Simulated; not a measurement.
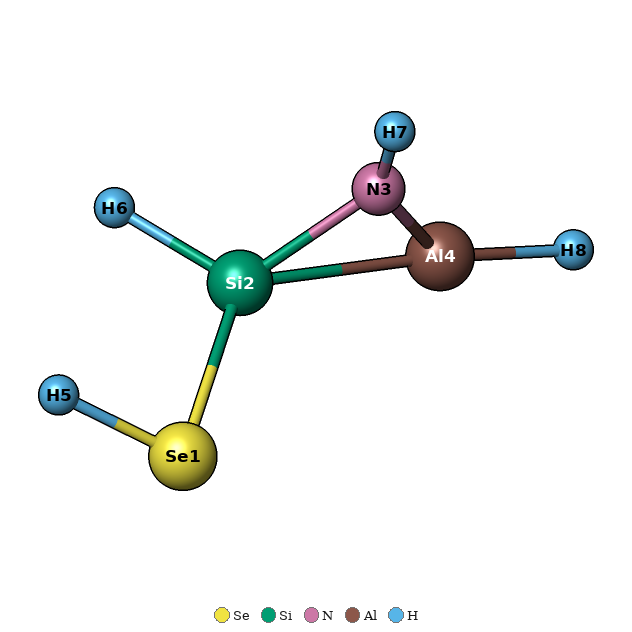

Harmonic vibrations computed with RKS PBE0-D4/def2-TZVP at a stationary point of the same level.

Minimum or transition state?

A minimum: no imaginary frequency, and the lowest mode lies at 99 cm⁻¹.

List the wavenumbers.

18 modes: 99, 139, 198, 332, 411, 444, 511, 582, 625, 664, 715, 806, 886, 952, 1945, 2183, 2441, 3595 cm⁻¹.

The PBE0-D4/def2-TZVP vibrational analysis behind this (8 atoms in its input) needed 88 s (wall time) on 4 threads of Arm Neoverse V2. The host was shared, and the program was a development build.
